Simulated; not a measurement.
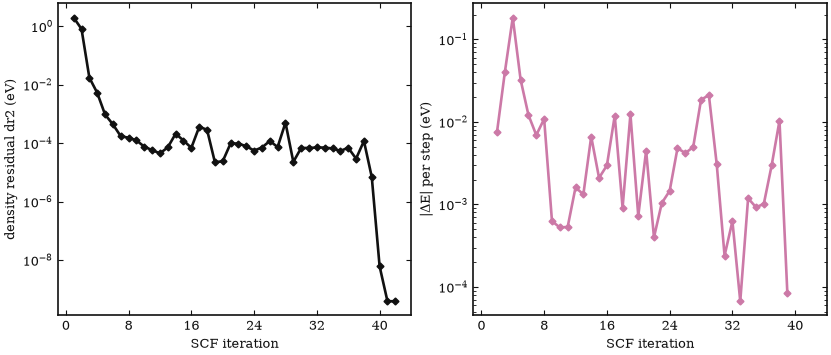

The plot shows the SCF iterations of a calculation: density residual dr2, step-to-step change of the Harris–Foulkes energy. Energy differences below 3 × 10⁻⁶ eV aren't drawn. dr2 is the charge part; the magnetisation has a residual of its own.

The run: MoS (Pm-3m, 2 atoms in the cell), by DFT r2SCAN+U, scalar-relativistic, plane waves, PAW; cutoff 500 eV, 6×6×6 k-mesh, Gaussian smearing of 0.1 eV, collinear spins, U = 4.38 eV on Mo d.

Question: How did this run end?

Answer: The run converged; it took 42 iterations. Up to iteration 37 density mixing fails to converge: after 2 sharp jumps up on the way, the residual stalls around 7 × 10⁻⁵ from about step 30 on. After iteration 37 the program gave up density mixing and went on by direct minimisation of the free energy, which closed the SCF. The program keeps the magnetisation out of the quasi-Newton mixer until iteration 6 and then restarts the mixer with it.

Time and hardware: the r2SCAN+U single point behind this (2 atoms in its input) took 50 s of wall time on one thread of Intel Xeon at 2.5 GHz (Skylake/Cascade Lake), with a peak memory of 0.42 GiB. The host was shared with other jobs. The program was a development build.
